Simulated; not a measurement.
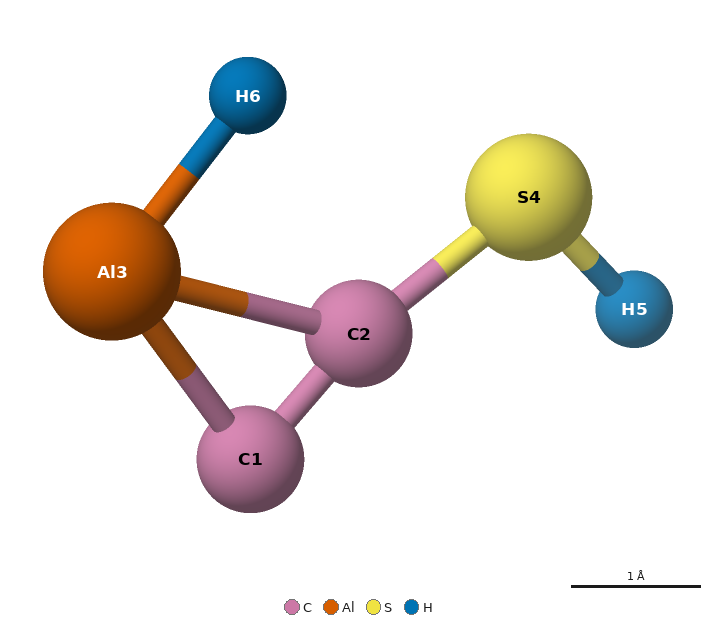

Orthographic view with a scale bar. State: charge −1, singlet. The geometry was computed by an optimisation with PBE-D4/def2-SVPD. No frequency run is at hand to confirm it as a minimum.

Write Cartesian coordinates in Å in the frame of the picture: x to the right, y up, z towards the viewer, origin at the mean of the atomic positions.

```xyz
6
C2H2AlS
C   -0.81  -1.41  -0.10
C    0.03  -0.43  -0.17
Al  -1.89   0.05   0.97
S    1.34   0.62  -0.45
H    2.16  -0.24  -1.18
H   -0.83   1.41   0.93
```

Timing: the calculation behind this (6 atoms in its input) needed 30 s of wall time on 2 threads of Intel Xeon 6975P-C. The host was shared, so the time is rough. The program was a development build.
